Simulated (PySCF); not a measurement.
# BrFH2P−, cut into parts across a bond: interaction energy

What interaction energy should one expect for `FP` with `[Br-]`?

Programs: PySCF 2.14.0. All values are calculated, for the isolated system unless a continuum is named. Atoms count from 0, parts from 1.

## 1. The system as given

5 atoms, charge -1, multiplicity 1; geometry: GFN2-xTB. Parts: 1 = atoms 0–3, `FP`, charge 0; 2 = atom 4, `[Br-]`, charge -1. In the given geometry P1 and Br4 of different parts are bonded (2.45 Å), so values for the parts refer to these atom groups.

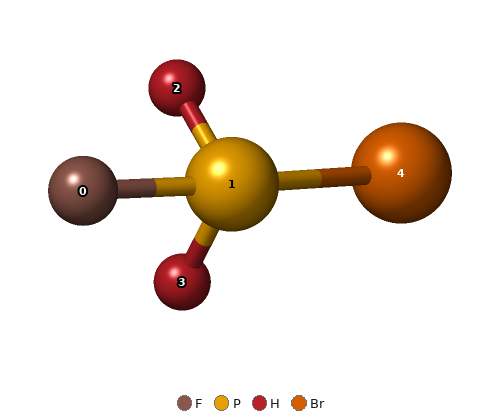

The starting geometry (fluorine brown, phosphorus amber, hydrogen red, bromine orange), atoms numbered.

## 2. Geometry optimisation at PBE0-D3(BJ)/def2-TZVPD

The job: settings as JSON, then the geometry in Å.

```
{"job": {"xc": "PBE0", "basis": "def2-TZVPD", "d3": "d3bj", "grid": 3, "kind": "geom", "shake": 0.01}, "charge": -1, "multiplicity": 1, "parts": [{"atoms": "0-3", "charge": 0, "multiplicity": 1}, {"atoms": "4-4", "charge": -1, "multiplicity": 1}]}
F      1.323866    -0.219452    -0.095485
P     -0.325110    -0.075182     0.617357
H     -0.749878    -0.964877    -0.379502
H     -0.466466     1.050811    -0.196230
Br    -2.723614     0.160166     1.039000
```

The run is started by

```bash
OMP_NUM_THREADS=1 python cluster_run.py task.json out
```

The driver reads the jobs from task.json and runs them one after another.

Output:

```text
step   0  E = -3016.19503044  max force = 0.031817
step   1  E = -3016.20268262  max force = 0.005337
step   2  E = -3016.20281746  max force = 0.004309
step   3  E = -3016.20298867  max force = 0.003412
step   4  E = -3016.20309260  max force = 0.001192
step   5  E = -3016.20310240  max force = 0.000297
optimisation converged
```

Run time: 81 s. Hardware: 1 thread of Arm Neoverse N1, shared host; peak memory 0.61 GiB.

The steps of the relaxation:

| step | energy from step 0 (eV) | largest force component (eV/Å) |
| --- | --- | --- |
| 0 | 0.0000 | 1.6361 |
| 1 | -0.2082 | 0.2744 |
| 2 | -0.2119 | 0.2216 |
| 3 | -0.2166 | 0.1755 |
| 4 | -0.2194 | 0.0613 |
| 5 | -0.2196 | 0.0153 |

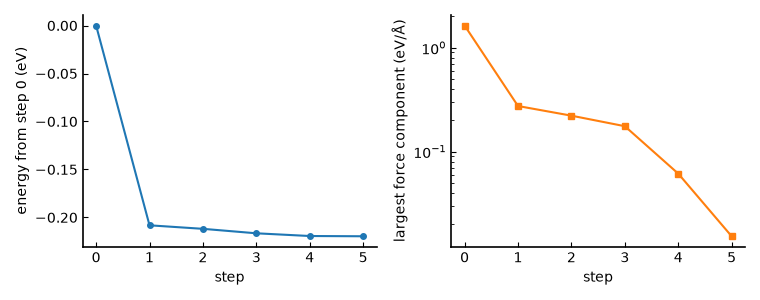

Energy and force, step by step.

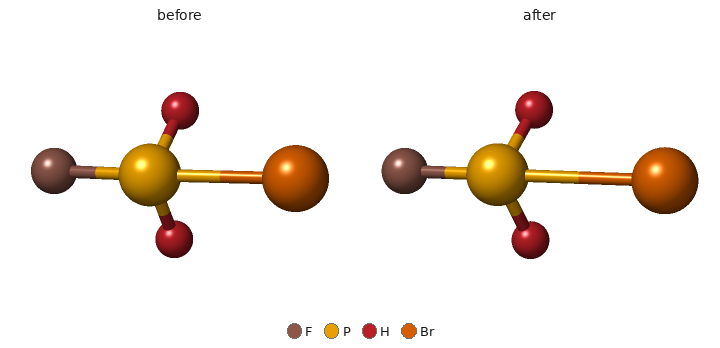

Before and after, at one scale.

Close pairs (by a distance rule), those that changed most:

| bond | before (Å) | after (Å) | change (Å) |
| --- | --- | --- | --- |
| P1–Br4 | 2.447 | 2.799 | +0.352 |
| F0–P1 | 1.802 | 1.707 | -0.095 |
| P1–H3 | 1.396 | 1.417 | +0.020 |
| P1–H2 | 1.402 | 1.417 | +0.015 |

The final coordinates are the input of the step that follows.

| at the end point | value |
| --- | --- |
| point group (found at 0.08 Å tolerance) | Cs |
| rotational constants (GHz, main isotopes) | 116.2, 1.264, 1.264 |

Contacts at the end point (a selection, picked against the atoms' radii; other short pairs can be missing):

| atoms | distance (Å) | kind (by distance and angle) | angle (°) |
| --- | --- | --- | --- |
| P1···Br4 | 2.80 | pnictogen bond | 168 |

Against the parts relaxed at this level the binding energy is -18.20 kcal/mol, without counterpoise.

## 3. Coupled-cluster interaction energy: CCSD(T) and MP2, 2.80 Å

The job: settings as JSON, then the geometry in Å.

```
{"job": {"kind": "intercc", "basis": "aug-cc-pVDZ", "basis_mid": "aug-cc-pVTZ", "basis_large": "aug-cc-pVQZ"}, "charge": -1, "multiplicity": 1, "parts": [{"atoms": "0-3", "charge": 0, "multiplicity": 1}, {"atoms": "4-4", "charge": -1, "multiplicity": 1}]}
F      1.328106    -0.319437    -0.109739
P     -0.257608    -0.178117     0.505782
H     -0.789624    -1.070599    -0.457461
H     -0.539960     0.976355    -0.265270
Br    -3.003339     0.126371     0.953955
```

With the program's defaults for keys left out, this is: CCSD(T)/aug-cc-pVDZ and MP2/aug-cc-pVTZ, aug-cc-pVQZ counterpoise interaction energy, frozen core, gas phase.

Output:

```text
part 1, own basis, geometry of the cluster
final grid: 34280 points
cycle   1  E = -441.3451569212  dE = -1.942e-01  |g| = 4.861e-01  |ddm| = 2.765e+00
cycle   2  E = -441.3821138349  dE = -3.696e-02  |g| = 3.431e-01  |ddm| = 8.472e-01
cycle   3  E = -441.3987448625  dE = -1.663e-02  |g| = 3.830e-02  |ddm| = 3.085e-01
cycle   4  E = -441.3993551499  dE = -6.103e-04  |g| = 1.076e-02  |ddm| = 6.846e-02
cycle   5  E = -441.3994285055  dE = -7.336e-05  |g| = 2.639e-03  |ddm| = 2.674e-02
cycle   6  E = -441.3994353273  dE = -6.822e-06  |g| = 9.443e-04  |ddm| = 8.836e-03
cycle   7  E = -441.3994362786  dE = -9.513e-07  |g| = 3.084e-04  |ddm| = 3.239e-03
cycle   8  E = -441.3994364014  dE = -1.228e-07  |g| = 8.996e-05  |ddm| = 1.197e-03
cycle   9  E = -441.3994364113  dE = -9.863e-09  |g| = 1.706e-05  |ddm| = 3.869e-04
cycle  10  E = -441.3994364115  dE = -2.788e-10  |g| = 3.956e-06  |ddm| = 5.938e-05
converged SCF energy = -441.3994364115

part 2, own basis, geometry of the cluster
final grid: 13080 points
cycle   1  E = -2572.5014404091  dE = -1.294e+00  |g| = 2.624e-01  |ddm| = 9.916e-01
cycle   2  E = -2572.5308395401  dE = -2.940e-02  |g| = 1.508e-01  |ddm| = 8.781e-01
cycle   3  E = -2572.5339723724  dE = -3.133e-03  |g| = 1.626e-02  |ddm| = 1.182e-01
cycle   4  E = -2572.5340365188  dE = -6.415e-05  |g| = 3.318e-03  |ddm| = 3.830e-02
cycle   5  E = -2572.5340449675  dE = -8.449e-06  |g| = 7.148e-04  |ddm| = 1.705e-02
cycle   6  E = -2572.5340453752  dE = -4.077e-07  |g| = 4.643e-05  |ddm| = 5.308e-03
cycle   7  E = -2572.5340453779  dE = -2.661e-09  |g| = 5.083e-06  |ddm| = 4.060e-04
cycle   8  E = -2572.5340453779  dE = -1.592e-11  |g| = 3.096e-07  |ddm| = 1.178e-05
converged SCF energy = -2572.5340453779

part 1, own basis, relaxed alone
final grid: 34280 points
cycle   1  E = -441.3615640679  dE = -7.907e-02  |g| = 4.477e-01  |ddm| = 2.795e+00
cycle   2  E = -441.3951823465  dE = -3.362e-02  |g| = 2.811e-01  |ddm| = 7.553e-01
cycle   3  E = -441.4063007527  dE = -1.112e-02  |g| = 3.928e-02  |ddm| = 2.631e-01
cycle   4  E = -441.4068535262  dE = -5.528e-04  |g| = 9.942e-03  |ddm| = 6.614e-02
cycle   5  E = -441.4069149642  dE = -6.144e-05  |g| = 2.292e-03  |ddm| = 2.476e-02
cycle   6  E = -441.4069198365  dE = -4.872e-06  |g| = 7.076e-04  |ddm| = 7.383e-03
cycle   7  E = -441.4069203230  dE = -4.866e-07  |g| = 2.005e-04  |ddm| = 2.281e-03
cycle   8  E = -441.4069203705  dE = -4.741e-08  |g| = 6.552e-05  |ddm| = 6.698e-04
cycle   9  E = -441.4069203756  dE = -5.187e-09  |g| = 1.612e-05  |ddm| = 2.471e-04
cycle  10  E = -441.4069203760  dE = -3.124e-10  |g| = 3.549e-06  |ddm| = 6.428e-05
converged SCF energy = -441.4069203760

part 2, own basis, relaxed alone: E = -2572.5340453779 (as before)

cluster
final grid: 6400 points
cycle   1  E = -3013.9447143667  dE = -3.113e-02  |g| = 7.689e-02  |ddm| = 7.649e-01
cycle   2  E = -3013.9492350745  dE = -4.521e-03  |g| = 3.517e-02  |ddm| = 2.119e-01
cycle   3  E = -3013.9501924290  dE = -9.574e-04  |g| = 2.009e-02  |ddm| = 9.223e-02
cycle   4  E = -3013.9505151765  dE = -3.227e-04  |g| = 4.774e-03  |ddm| = 6.998e-02
cycle   5  E = -3013.9505358827  dE = -2.071e-05  |g| = 1.994e-03  |ddm| = 1.663e-02
cycle   6  E = -3013.9505382886  dE = -2.406e-06  |g| = 4.639e-04  |ddm| = 5.694e-03
cycle   7  E = -3013.9505385045  dE = -2.159e-07  |g| = 1.538e-04  |ddm| = 1.972e-03
cycle   8  E = -3013.9505385271  dE = -2.266e-08  |g| = 4.570e-05  |ddm| = 5.852e-04
cycle   9  E = -3013.9505385293  dE = -2.199e-09  |g| = 1.332e-05  |ddm| = 1.853e-04
cycle  10  E = -3013.9505385295  dE = -1.555e-10  |g| = 4.120e-06  |ddm| = 4.515e-05
converged SCF energy = -3013.9505385295

part 1 in the basis of the cluster
final grid: 6400 points
cycle   1  E = -441.3996757783  dE = -2.369e-04  |g| = 2.702e-03  |ddm| = 4.563e-01
cycle   2  E = -441.3996780402  dE = -2.262e-06  |g| = 3.280e-04  |ddm| = 4.767e-02
cycle   3  E = -441.3996780882  dE = -4.799e-08  |g| = 3.617e-05  |ddm| = 6.616e-03
cycle   4  E = -441.3996780889  dE = -7.387e-10  |g| = 8.611e-06  |ddm| = 3.989e-04
converged SCF energy = -441.3996780889

part 2 in the basis of the cluster
final grid: 6400 points
cycle   1  E = -2572.5337461312  dE = -2.771e-05  |g| = 1.201e-03  |ddm| = 1.021e-01
cycle   2  E = -2572.5337468803  dE = -7.491e-07  |g| = 3.035e-04  |ddm| = 9.990e-03
cycle   3  E = -2572.5337469551  dE = -7.488e-08  |g| = 1.647e-04  |ddm| = 1.876e-03
cycle   4  E = -2572.5337469633  dE = -8.118e-09  |g| = 2.772e-05  |ddm| = 4.406e-04
cycle   5  E = -2572.5337469642  dE = -9.513e-10  |g| = 4.104e-06  |ddm| = 2.399e-04
converged SCF energy = -2572.5337469642

Interaction energy (kcal/mol)
  counterpoise      -18.883
  uncorrected       -20.939
  dispersion part     0.000
  deformation         2.380
  binding           -16.502

Decomposition of the uncorrected value (kcal/mol)
  electrostatic     -36.313
  Pauli              48.594
  orbital           -23.188
  dispersion          0.000
  correlation       -10.033

Charge of each part in the cluster: -0.096 -0.904
part 1, own basis, geometry of the cluster
final grid: 34280 points
cycle   1  E = -441.3569954050  dE = -1.969e-01  |g| = 4.898e-01  |ddm| = 2.965e+00
cycle   2  E = -441.3944071288  dE = -3.741e-02  |g| = 3.457e-01  |ddm| = 1.008e+00
cycle   3  E = -441.4112323470  dE = -1.683e-02  |g| = 3.956e-02  |ddm| = 3.516e-01
cycle   4  E = -441.4118711716  dE = -6.388e-04  |g| = 1.116e-02  |ddm| = 9.060e-02
cycle   5  E = -441.4119490217  dE = -7.785e-05  |g| = 2.721e-03  |ddm| = 4.400e-02
cycle   6  E = -441.4119561877  dE = -7.166e-06  |g| = 9.617e-04  |ddm| = 1.111e-02
cycle   7  E = -441.4119571336  dE = -9.459e-07  |g| = 3.233e-04  |ddm| = 4.279e-03
cycle   8  E = -441.4119572680  dE = -1.344e-07  |g| = 9.913e-05  |ddm| = 1.647e-03
cycle   9  E = -441.4119572796  dE = -1.160e-08  |g| = 1.882e-05  |ddm| = 5.792e-04
cycle  10  E = -441.4119572799  dE = -3.401e-10  |g| = 4.250e-06  |ddm| = 8.924e-05
converged SCF energy = -441.4119572799

part 2, own basis, geometry of the cluster
final grid: 13080 points
cycle   1  E = -2572.5041343938  dE = -1.306e+00  |g| = 2.616e-01  |ddm| = 5.900e+00
cycle   2  E = -2572.5337167776  dE = -2.958e-02  |g| = 1.342e-01  |ddm| = 7.520e-01
cycle   3  E = -2572.5363053982  dE = -2.589e-03  |g| = 2.980e-02  |ddm| = 3.059e-01
cycle   4  E = -2572.5363795953  dE = -7.420e-05  |g| = 4.029e-03  |ddm| = 7.977e-02
cycle   5  E = -2572.5363898122  dE = -1.022e-05  |g| = 8.696e-04  |ddm| = 1.668e-02
cycle   6  E = -2572.5363903950  dE = -5.828e-07  |g| = 8.498e-05  |ddm| = 5.012e-03
cycle   7  E = -2572.5363904065  dE = -1.150e-08  |g| = 7.021e-06  |ddm| = 8.896e-04
cycle   8  E = -2572.5363904065  dE = -3.047e-11  |g| = 3.808e-07  |ddm| = 6.101e-05
converged SCF energy = -2572.5363904065

part 1, own basis, relaxed alone
final grid: 34280 points
cycle   1  E = -441.3741028702  dE = -8.246e-02  |g| = 4.517e-01  |ddm| = 3.035e+00
cycle   2  E = -441.4082039448  dE = -3.410e-02  |g| = 2.836e-01  |ddm| = 9.300e-01
cycle   3  E = -441.4194845479  dE = -1.128e-02  |g| = 4.047e-02  |ddm| = 3.058e-01
cycle   4  E = -441.4200646026  dE = -5.801e-04  |g| = 1.034e-02  |ddm| = 8.135e-02
cycle   5  E = -441.4201301400  dE = -6.554e-05  |g| = 2.387e-03  |ddm| = 3.924e-02
cycle   6  E = -441.4201353389  dE = -5.199e-06  |g| = 7.211e-04  |ddm| = 9.441e-03
cycle   7  E = -441.4201358226  dE = -4.837e-07  |g| = 2.088e-04  |ddm| = 3.009e-03
cycle   8  E = -441.4201358740  dE = -5.137e-08  |g| = 7.028e-05  |ddm| = 8.794e-04
cycle   9  E = -441.4201358797  dE = -5.719e-09  |g| = 1.735e-05  |ddm| = 3.519e-04
cycle  10  E = -441.4201358801  dE = -3.626e-10  |g| = 3.994e-06  |ddm| = 9.666e-05
converged SCF energy = -441.4201358801

part 2, own basis, relaxed alone: E = -2572.5363904065 (as before)

cluster
final grid: 6400 points
cycle   1  E = -3013.9595343839  dE = -3.101e-02  |g| = 7.906e-02  |ddm| = 8.110e-01
cycle   2  E = -3013.9640863361  dE = -4.552e-03  |g| = 3.645e-02  |ddm| = 2.612e-01
cycle   3  E = -3013.9650401971  dE = -9.539e-04  |g| = 2.051e-02  |ddm| = 1.119e-01
cycle   4  E = -3013.9653801561  dE = -3.400e-04  |g| = 4.873e-03  |ddm| = 8.592e-02
cycle   5  E = -3013.9654032567  dE = -2.310e-05  |g| = 2.101e-03  |ddm| = 2.250e-02
cycle   6  E = -3013.9654055704  dE = -2.314e-06  |g| = 5.597e-04  |ddm| = 6.978e-03
cycle   7  E = -3013.9654058388  dE = -2.685e-07  |g| = 1.876e-04  |ddm| = 2.311e-03
cycle   8  E = -3013.9654058697  dE = -3.084e-08  |g| = 5.483e-05  |ddm| = 8.872e-04
cycle   9  E = -3013.9654058727  dE = -3.010e-09  |g| = 1.700e-05  |ddm| = 2.878e-04
cycle  10  E = -3013.9654058729  dE = -2.365e-10  |g| = 5.574e-06  |ddm| = 6.908e-05
converged SCF energy = -3013.9654058729

part 1 in the basis of the cluster
final grid: 6400 points
cycle   1  E = -441.4120043983  dE = -4.500e-05  |g| = 1.183e-03  |ddm| = 4.023e-01
cycle   2  E = -441.4120049079  dE = -5.095e-07  |g| = 1.512e-04  |ddm| = 4.019e-02
cycle   3  E = -441.4120049177  dE = -9.783e-09  |g| = 2.304e-05  |ddm| = 5.452e-03
cycle   4  E = -441.4120049178  dE = -1.114e-10  |g| = 1.240e-05  |ddm| = 1.651e-04
converged SCF energy = -441.4120049178

part 2 in the basis of the cluster
final grid: 6400 points
cycle   1  E = -2572.5360806018  dE = -7.633e-06  |g| = 1.054e-03  |ddm| = 4.970e-02
cycle   2  E = -2572.5360811380  dE = -5.363e-07  |g| = 4.642e-04  |ddm| = 5.414e-03
cycle   3  E = -2572.5360812010  dE = -6.300e-08  |g| = 1.506e-04  |ddm| = 1.621e-03
cycle   4  E = -2572.5360812161  dE = -1.508e-08  |g| = 2.526e-05  |ddm| = 7.404e-04
cycle   5  E = -2572.5360812167  dE = -5.775e-10  |g| = 4.174e-06  |ddm| = 2.150e-04
converged SCF energy = -2572.5360812167

Interaction energy (kcal/mol)
  counterpoise      -19.909
  uncorrected       -21.384
  dispersion part     0.000
  deformation         2.962
  binding           -16.947

Decomposition of the uncorrected value (kcal/mol)
  electrostatic     -36.085
  Pauli              48.329
  orbital           -23.146
  dispersion          0.000
  correlation       -10.482

Charge of each part in the cluster: -0.097 -0.903
part 1 in the basis of the cluster: E(HF) = -441.355502374  E2 = -0.339649579  E(CCSD corr) = -0.363496815  (T) = -0.009851190
part 2 in the basis of the cluster: E(HF) = -2572.462723605  E2 = -0.149396181  E(CCSD corr) = -0.158436143  (T) = -0.003970532
cluster: E(HF) = -3013.834169370  E2 = -0.498135807  E(CCSD corr) = -0.527935189  (T) = -0.015042258

Counterpoise interaction energy (kcal/mol)
  hf_small                 -10.005
  mp2_small                -15.709
  ccsd_small               -13.771
  ccsdt_small              -14.537
  hf_large                 -10.868
  mp2_large                -19.909
  hf_middle                -10.739
  mp2_middle               -18.883
  scs_mp2_large            -17.640
  mp2_limit                -20.564
  ccsdt_less_mp2             1.172
  ccsdt_limit_estimate     -19.393
  bsse_mp2_large             1.474
```

Wall time 4.2 min (1 thread of Arm Neoverse N1, shared host); peak memory 1.2 GiB.

Contacts at this geometry (a selection, picked against the atoms' radii; other short pairs can be missing):

| atoms | distance (Å) | kind (by distance and angle) | angle (°) |
| --- | --- | --- | --- |
| P1···Br4 | 2.80 | pnictogen bond | 168 |

Differences are taken before rounding.

| method | interaction energy (kcal/mol) | from CCSD(T), limit estimate (kcal/mol) |
| --- | --- | --- |
| HF/aug-cc-pVDZ | -10.00 | +9.39 |
| MP2/aug-cc-pVDZ | -15.71 | +3.68 |
| CCSD/aug-cc-pVDZ | -13.77 | +5.62 |
| CCSD(T)/aug-cc-pVDZ | -14.54 | +4.86 |
| HF/aug-cc-pVQZ | -10.87 | +8.52 |
| MP2/aug-cc-pVQZ | -19.91 | -0.52 |
| SCS-MP2/aug-cc-pVQZ | -17.64 | +1.75 |
| MP2, extrapolated | -20.56 | -1.17 |
| CCSD(T), limit estimate | -19.39 | 0 |

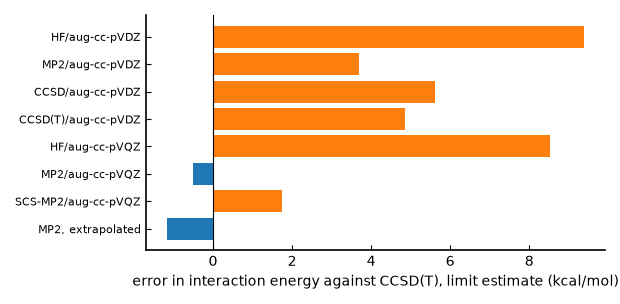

Error of each method against CCSD(T), limit estimate.

These energies keep the parts at their geometry in the cluster; deforming them to it costs 2.96 kcal/mol (MP2).

(Part 1 of 4 ends here.)
